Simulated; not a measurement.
# BH3Cl2O: nudged elastic band

- system: BH3Cl2O
- method: RKS B3LYP/def2-SVP

It belongs to a series of runs on one base structure; here: band between the two ends. Figures and captions count atoms from 1; the log counts them from 0 in places.

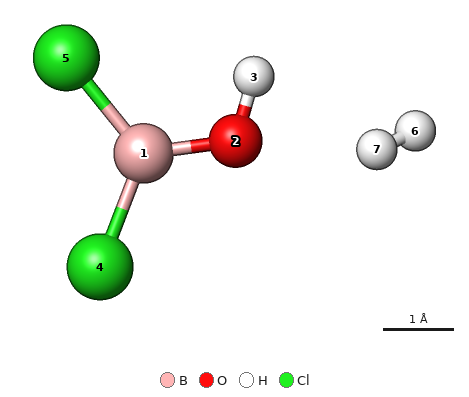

The structure as given in the input (ball-and-stick view, seen at a tilt; atoms are numbered from 1 in the order of the input). Bond lengths as drawn: B–Cl 1.76 to 1.78 Å, B–O 1.34 Å, H–H 0.76 Å and H–O 0.97 Å.

**Results in brief**

| quantity | value |
| --- | --- |
| outcome | converged |
| highest image above the start | 2.031 eV |
| highest image above the end | 1.236 eV |
| hardware | 1 thread of Intel Xeon @ 2.50GHz (Skylake/Cascade Lake), 32 GiB of memory available, shared host |
| wall time | 13 min |
| peak memory | 0.18 GiB |

Whether the highest image is a saddle point, and of what order, was not checked.

**The input**
```yaml
crystal:
  periodic: [false, false, false]
  atoms:
    - { symbol: B, position_ang: [-0.104825, -0.814856, -0.180886] }
    - { symbol: O, position_ang: [0.002996, -0.098336, 0.949719] }
    - { symbol: H, position_ang: [-0.84896, 0.135471, 1.344125] }
    - { symbol: Cl, position_ang: [1.364465, -1.321987, -1.003741] }
    - { symbol: Cl, position_ang: [-1.693711, -1.251564, -0.845868] }
    - { symbol: H, position_ang: [0.399629, 3.135194, 1.889674] }
    - { symbol: H, position_ang: [0.547407, 2.434078, 1.632576] }
basis:
  gaussian: { orbitals: def2-SVP }
hamiltonian:
  xc: b3lyp
neb:
  order_check: false
  images: 7
  f_tol: 0.05
  max_iterations: 31
  final_atoms:
    - { symbol: B, position_ang: [0.11058852, 0.53962334, -0.08174872] }
    - { symbol: O, position_ang: [-0.07945795, 0.55407621, 1.57898196] }
    - { symbol: H, position_ang: [0.43077167, -0.21450249, 1.90094656] }
    - { symbol: Cl, position_ang: [1.29531947, -0.84588538, -0.3144605] }
    - { symbol: Cl, position_ang: [-1.60356407, 0.20821544, -0.6576784] }
    - { symbol: H, position_ang: [0.53733207, 1.62066744, -0.3713333] }
    - { symbol: H, position_ang: [-1.02398871, 0.35580544, 1.73089139] }
  initial_path:
    images:
      - { positions_ang: [[-0.104825, -0.814856, -0.180886], [0.002996, -0.098336, 0.949719], [-0.84896, 0.135471, 1.344125], [1.364465, -1.321987, -1.003741], [-1.693711, -1.251564, -0.845868], [0.399629, 3.135194, 1.889674], [0.547407, 2.434078, 1.632576]] }
      - { positions_ang: [[-0.07481696, -0.64008877, -0.11338154], [-0.00949564, -0.00176248, 1.16255613], [-0.87951425, 0.12530971, 1.54799706], [1.43778299, -1.07529153, -0.94169927], [-1.66068628, -1.01943656, -0.85324274], [0.3829706, 2.6843539, 1.47781933], [0.47076055, 2.14491573, 1.50555003]] }
      - { positions_ang: [[-0.04480893, -0.46532153, -0.04587707], [-0.02198729, 0.09481105, 1.37539327], [-0.9100685, 0.11514841, 1.75186911], [1.51110098, -0.82859606, -0.87965755], [-1.62766156, -0.78730911, -0.86061748], [0.36631219, 2.2335138, 1.06596466], [0.3941141, 1.85575345, 1.37852406]] }
      - { positions_ang: [[-0.01480089, -0.2905543, 0.02162739], [-0.03447893, 0.19138457, 1.5882304], [-0.94062275, 0.10498712, 1.95574117], [1.58441898, -0.5819006, -0.81761582], [-1.59463684, -0.55518167, -0.86799222], [0.34965379, 1.78267369, 0.65410998], [0.31746765, 1.56659118, 1.2514981]] }
      - { positions_ang: [[0.01520715, -0.11578706, 0.08913185], [-0.04697057, 0.28795809, 1.80106753], [-0.97117701, 0.09482582, 2.15961323], [1.65773697, -0.33520513, -0.7555741], [-1.56161212, -0.32305423, -0.87536695], [0.33299539, 1.33183359, 0.24225531], [0.2408212, 1.27742891, 1.12447213]] }
      - { positions_ang: [[0.03905249, 0.04806554, 0.04641171], [-0.05509242, 0.35448762, 1.74554614], [-0.62068984, 0.01749374, 2.09494656], [1.56713259, -0.46287519, -0.6452957], [-1.57210011, -0.19023681, -0.82094482], [0.38407956, 1.40404205, 0.08885816], [-0.07538128, 1.04702304, 1.27607695]] }
      - { positions_ang: [[0.06289784, 0.21191814, 0.00369156], [-0.06321426, 0.42101715, 1.69002475], [-0.27020267, -0.05983833, 2.0302799], [1.47652822, -0.59054525, -0.5350173], [-1.58258809, -0.05741939, -0.76652268], [0.43516373, 1.47625051, -0.06453899], [-0.39158376, 0.81661717, 1.42768176]] }
      - { positions_ang: [[0.08674318, 0.37577074, -0.03902858], [-0.0713361, 0.48754668, 1.63450335], [0.0802845, -0.13717041, 1.96561323], [1.38592384, -0.71821531, -0.4247389], [-1.59307608, 0.07539802, -0.71210054], [0.4862479, 1.54845898, -0.21793614], [-0.70778623, 0.58621131, 1.57928658]] }
      - { positions_ang: [[0.11058852, 0.53962334, -0.08174872], [-0.07945795, 0.55407621, 1.57898196], [0.43077167, -0.21450249, 1.90094656], [1.29531947, -0.84588538, -0.3144605], [-1.60356407, 0.20821544, -0.6576784], [0.53733207, 1.62066744, -0.3713333], [-1.02398871, 0.35580544, 1.73089139]] }
```

Run as:
```bash
dft run input.yaml --threads 1 --pin off --max-ram 2048MiB --backend cpu --events-out ev --progress --plain --runs-dir out
```

**Output**
```
Engine: dft, x86_64-unknown-linux-gnu
Functional definition: B3LYP
  parameter a0 = 0.2
  parameter ax = 0.72
  parameter ac = 0.81
  exchange = (1 - a0 - ax)*slater_x + ax*b88_x + a0*exact_x
  correlation = (1 - ac)*vwn_rpa_c + ac*lyp_c
811 factors; integrals over basis functions are off by at most 2.8e-4 eV
mean field evaluation 1: about -27807.9109 eV, gradient 4.6e1 eV
mean field evaluation 2: about -27799.4977 eV, gradient 8.1e1 eV
mean field evaluation 4: about -27811.5606 eV, gradient 1.4e0 eV
mean field evaluation 8: about -27811.6001 eV, gradient 3.2e-2 eV
mean field -27811.60007944 eV, -1022.0574515399 hartree, gradient 6.5e-5 eV, S^2 0.000000; 0 other end points of the search recorded, 0 dependent functions left out
the calculation of the forces begins
reference -27811.60031136 eV, -1022.0574600627 hartree; 25, 25 occupied and 54, 54 virtual orbitals, 811 factors
813 factors; integrals over basis functions are off by at most 1.1e-3 eV
mean field evaluation 16: about -27808.1966 eV, gradient 3.8e1 eV
mean field -27810.80472448 eV, -1022.0282227841 hartree, gradient 2.0e-5 eV, S^2 0.000000; 0 other end points of the search recorded, 0 dependent functions left out
[... from here on the field's lines of each further geometry are left out, up to the last ...]
NEB iter   1: max|band force component| = 7.670e1 eV/Å  barrier→ = 21.3663 eV  barrier← = 20.5709 eV  Δτ_max = 0.2000 Å  (230 SCF iters)
NEB iter   2: max|band force component| = 4.625e1 eV/Å  barrier→ = 10.2803 eV  barrier← = 9.4850 eV  Δτ_max = 0.2000 Å  (215 SCF iters)
NEB iter   3: max|band force component| = 1.599e1 eV/Å  barrier→ = 3.5570 eV  barrier← = 2.7616 eV  Δτ_max = 0.1997 Å  (215 SCF iters)
NEB iter   4: max|band force component| = 8.980e0 eV/Å  barrier→ = 2.0566 eV  barrier← = 1.2612 eV  Δτ_max = 0.2000 Å  (192 SCF iters)
NEB iter   5: max|band force component| = 3.037e0 eV/Å  barrier→ = 1.4725 eV  barrier← = 0.6772 eV  Δτ_max = 0.2000 Å  (204 SCF iters)
NEB iter   6: max|band force component| = 3.490e0 eV/Å  barrier→ = 1.5220 eV  barrier← = 0.7267 eV  Δτ_max = 0.0999 Å  (199 SCF iters)
NEB iter   7: max|band force component| = 8.749e-1 eV/Å  barrier→ = 1.4688 eV  barrier← = 0.6734 eV  Δτ_max = 0.1580 Å  (200 SCF iters)
NEB iter   8: max|band force component| = 1.472e0 eV/Å  barrier→ = 1.2311 eV  barrier← = 0.4358 eV  Δτ_max = 0.0794 Å  (194 SCF iters)
NEB iter   9: max|band force component| = 7.610e-1 eV/Å  barrier→ = 1.2244 eV  barrier← = 0.4290 eV  Δτ_max = 0.0625 Å  (196 SCF iters)
NEB iter  10: max|band force component| = 1.018e0 eV/Å  barrier→ = 1.2184 eV  barrier← = 0.4230 eV  CI = image 5  Δτ_max = 0.0842 Å  (199 SCF iters)
NEB iter  11: max|band force component| = 1.845e0 eV/Å  barrier→ = 1.3773 eV  barrier← = 0.5819 eV  CI = image 5  Δτ_max = 0.0847 Å  (197 SCF iters)
NEB iter  12: max|band force component| = 1.848e0 eV/Å  barrier→ = 1.5430 eV  barrier← = 0.7476 eV  CI = image 5  Δτ_max = 0.1706 Å  (195 SCF iters)
NEB iter  13: max|band force component| = 1.290e0 eV/Å  barrier→ = 1.8616 eV  barrier← = 1.0662 eV  CI = image 5  Δτ_max = 0.2000 Å  (202 SCF iters)
NEB iter  14: max|band force component| = 1.383e0 eV/Å  barrier→ = 2.1420 eV  barrier← = 1.3467 eV  CI = image 5  Δτ_max = 0.0916 Å  (194 SCF iters)
NEB iter  15: max|band force component| = 1.845e0 eV/Å  barrier→ = 2.1251 eV  barrier← = 1.3298 eV  CI = image 5  Δτ_max = 0.0445 Å  (189 SCF iters)
NEB iter  16: max|band force component| = 1.251e0 eV/Å  barrier→ = 2.0722 eV  barrier← = 1.2769 eV  CI = image 5  Δτ_max = 0.0667 Å  (178 SCF iters)
NEB iter  17: max|band force component| = 4.544e-1 eV/Å  barrier→ = 2.0445 eV  barrier← = 1.2492 eV  CI = image 5  Δτ_max = 0.0910 Å  (184 SCF iters)
NEB iter  18: max|band force component| = 2.751e0 eV/Å  barrier→ = 2.0337 eV  barrier← = 1.2384 eV  CI = image 5  Δτ_max = 0.0448 Å  (191 SCF iters)
NEB iter  19: max|band force component| = 1.010e0 eV/Å  barrier→ = 2.0322 eV  barrier← = 1.2369 eV  CI = image 5  Δτ_max = 0.0700 Å  (185 SCF iters)
NEB iter  20: max|band force component| = 1.837e-1 eV/Å  barrier→ = 2.0317 eV  barrier← = 1.2363 eV  CI = image 5  Δτ_max = 0.0303 Å  (177 SCF iters)
NEB iter  21: max|band force component| = 6.864e-2 eV/Å  barrier→ = 2.0313 eV  barrier← = 1.2359 eV  CI = image 5  Δτ_max = 0.0189 Å  (173 SCF iters)
the calculation of the forces begins
reference -27810.74478261 eV, -1022.0260199609 hartree; 25, 25 occupied and 54, 54 virtual orbitals, 813 factors
812 factors; integrals over basis functions are off by at most 1.2e-3 eV
mean field -27809.56900788 eV, -1021.9828110367 hartree, gradient 1.9e-5 eV, S^2 0.000000; 1 other end points of the search recorded, 0 dependent functions left out
the calculation of the forces begins
reference -27809.56920882 eV, -1021.9828184211 hartree; 25, 25 occupied and 54, 54 virtual orbitals, 812 factors
NEB iter  22: max|band force component| = 3.006e-2 eV/Å  barrier→ = 2.0311 eV  barrier← = 1.2357 eV  CI = image 5  Δτ_max = 0.0000 Å  (340 SCF iters)
```

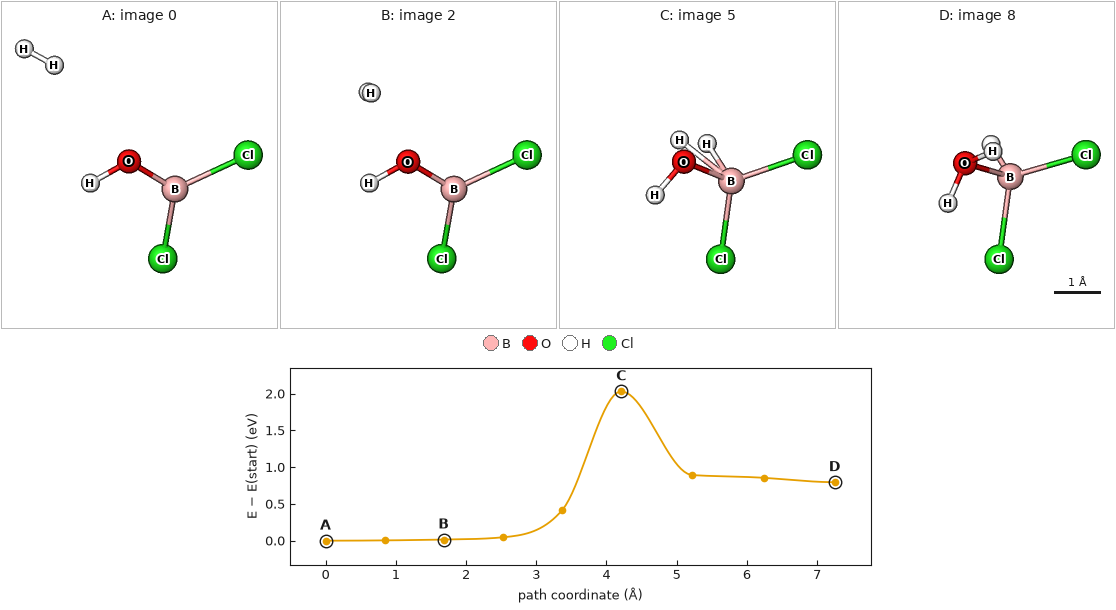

Images of the last band (counted from 0; ball-and-stick, seen at a tilt) above the energy along the path; the line is a cubic interpolation that uses the forces. The highest image is number 5, 2.031 eV above the start and 1.236 eV above the end (the climbing image); the end lies 0.795 eV above the start. The path is 7.25 Å long. The band converged in 22 iterations.

```
Total energy: -27809.56920882 eV, -1021.9828184211 hartree
Atom 0 at     0.086777     0.170588     0.134258 Å, force     0.004811     0.013253     0.021046 eV/Å
Atom 1 at     0.042200     0.124894     1.671793 Å, force    -0.007219     0.024487    -0.017911 eV/Å
Atom 2 at    -0.863710    -0.071935     1.961770 Å, force    -0.001902    -0.012468     0.008206 eV/Å
Atom 3 at     1.570356    -0.553988    -0.554735 Å, force     0.001774    -0.000100    -0.000586 eV/Å
Atom 4 at    -1.508755    -0.232845    -0.613623 Å, force    -0.008577    -0.003343    -0.004322 eV/Å
Atom 5 at     0.226918     1.528199     0.095941 Å, force     0.001908     0.001349     0.004316 eV/Å
Atom 6 at     0.113215     1.253087     1.090194 Å, force     0.009205    -0.023179    -0.010749 eV/Å
Dipole moment:    -0.276332     0.310789     0.442700 e Å
this run last wrote the band of iteration 22 to [file]
```

**The last band as extended XYZ (Å, eV, eV/Å)**
```
7
Properties=species:S:1:pos:R:3:forces:R:3 image=0 energy=-27811.60008
B    -0.1048   -0.8149   -0.1809   -0.0108  -0.0139  -0.0196
O     0.0030   -0.0983    0.9497   -0.0262  -0.0015  -0.0021
H    -0.8490    0.1355    1.3441    0.0107   0.0052   0.0044
Cl    1.3645   -1.3220   -1.0037   -0.0025   0.0019   0.0006
Cl   -1.6937   -1.2516   -0.8459    0.0274   0.0081   0.0155
H     0.3996    3.1352    1.8897    0.0028  -0.0081  -0.0023
H     0.5474    2.4341    1.6326   -0.0014   0.0084   0.0035
7
Properties=species:S:1:pos:R:3:forces:R:3 image=1 energy=-27811.59607
B    -0.0808   -0.7291   -0.0843   -0.0029  -0.0014  -0.0020
O     0.0032   -0.3304    1.1955   -0.0008   0.0020  -0.0039
H    -0.8503   -0.1033    1.5898    0.0018   0.0032   0.0006
Cl    1.3953   -1.1822   -0.9261   -0.0001  -0.0034  -0.0006
Cl   -1.6434   -0.8021   -0.9242    0.0020  -0.0039   0.0003
H     0.3637    3.0584    1.4768   -0.0001   0.0016   0.0048
H     0.4792    2.3066    1.4582    0.0000   0.0019   0.0007
7
Properties=species:S:1:pos:R:3:forces:R:3 image=2 energy=-27811.58480
B    -0.0624   -0.6329    0.0581   -0.0024  -0.0039  -0.0019
O    -0.0482   -0.4967    1.3937    0.0059   0.0021  -0.0001
H    -0.9119   -0.2839    1.7732   -0.0020   0.0029  -0.0035
Cl    1.4422   -1.0214   -0.7662   -0.0012  -0.0077  -0.0022
Cl   -1.5603   -0.4283   -0.8729   -0.0003  -0.0056  -0.0017
H     0.3475    2.8644    0.9089   -0.0013   0.0096   0.0076
H     0.4602    2.2168    1.2909    0.0013   0.0027   0.0018
7
Properties=species:S:1:pos:R:3:forces:R:3 image=3 energy=-27811.55388
B    -0.0375   -0.4954    0.2185   -0.0275  -0.0270  -0.0006
O    -0.0769   -0.4966    1.5608   -0.0068  -0.0142  -0.0305
H    -0.9577   -0.3189    1.9183   -0.0033  -0.0263   0.0161
Cl    1.5017   -0.7627   -0.5873    0.0252  -0.0377  -0.0007
Cl   -1.5058   -0.2336   -0.7470   -0.0062  -0.0162   0.0032
H     0.3548    2.3989    0.3570    0.0017   0.0612   0.0179
H     0.3884    2.1264    1.0653    0.0168   0.0601  -0.0054
7
Properties=species:S:1:pos:R:3:forces:R:3 image=4 energy=-27811.18668
B     0.0175   -0.2627    0.2878   -0.1116  -0.6112   0.2041
O    -0.0081   -0.2059    1.6391   -0.0493  -0.4731  -0.0508
H    -0.9016   -0.0830    1.9872   -0.0154  -0.0433   0.0591
Cl    1.5480   -0.5864   -0.5236   -0.0268   0.0030   0.0146
Cl   -1.4933   -0.2209   -0.6534    0.0280  -0.0225  -0.0279
H     0.2860    1.8765    0.1558    0.0437   0.5098   0.0736
H     0.2186    1.7004    0.8927    0.1314   0.6374  -0.2726
7
Properties=species:S:1:pos:R:3:forces:R:3 image=5 energy=-27809.56901
B     0.0868    0.1706    0.1343    0.0048   0.0133   0.0210
O     0.0422    0.1249    1.6718   -0.0072   0.0245  -0.0179
H    -0.8637   -0.0719    1.9618   -0.0019  -0.0125   0.0082
Cl    1.5704   -0.5540   -0.5547    0.0018  -0.0001  -0.0006
Cl   -1.5088   -0.2328   -0.6136   -0.0086  -0.0033  -0.0043
H     0.2269    1.5282    0.0959    0.0019   0.0013   0.0043
H     0.1132    1.2531    1.0902    0.0092  -0.0232  -0.0107
7
Properties=species:S:1:pos:R:3:forces:R:3 image=6 energy=-27810.70767
B     0.1470    0.3564   -0.0919    0.0030   0.0176  -0.0167
O     0.0498    0.3012    1.5932   -0.0029   0.0140  -0.0098
H    -0.7578   -0.2104    1.7941    0.0150  -0.0029  -0.0132
Cl    1.5709   -0.6603   -0.5363   -0.0003  -0.0186   0.0014
Cl   -1.4995   -0.3221   -0.5717   -0.0025  -0.0058   0.0050
H     0.2665    1.5401   -0.2897    0.0076   0.0006  -0.0382
H    -0.1098    1.2131    1.8880   -0.0200  -0.0050   0.0715
7
Properties=species:S:1:pos:R:3:forces:R:3 image=7 energy=-27810.74458
B     0.1514    0.4607   -0.0967   -0.0020   0.0053  -0.0001
O     0.0366    0.4536    1.5757    0.0000   0.0132  -0.0022
H    -0.1344   -0.4642    1.8584    0.0447  -0.0122   0.0076
Cl    1.4859   -0.7323   -0.4101   -0.0096  -0.0136   0.0088
Cl   -1.5233   -0.0824   -0.6306   -0.0047   0.0174   0.0004
H     0.4004    1.6120   -0.3376    0.0116   0.0018  -0.0077
H    -0.7496    0.9705    1.8266   -0.0399  -0.0119  -0.0068
7
Properties=species:S:1:pos:R:3:forces:R:3 image=8 energy=-27810.80472
B     0.1106    0.5396   -0.0817   -0.0040  -0.0122  -0.0056
O    -0.0795    0.5541    1.5790   -0.0056  -0.0102   0.0066
H     0.4308   -0.2145    1.9009    0.0055   0.0071  -0.0013
Cl    1.2953   -0.8459   -0.3145   -0.0001  -0.0044   0.0020
Cl   -1.6036    0.2082   -0.6577   -0.0038  -0.0010   0.0006
H     0.5373    1.6207   -0.3713    0.0071   0.0175   0.0006
H    -1.0240    0.3558    1.7309    0.0009   0.0031  -0.0029
```
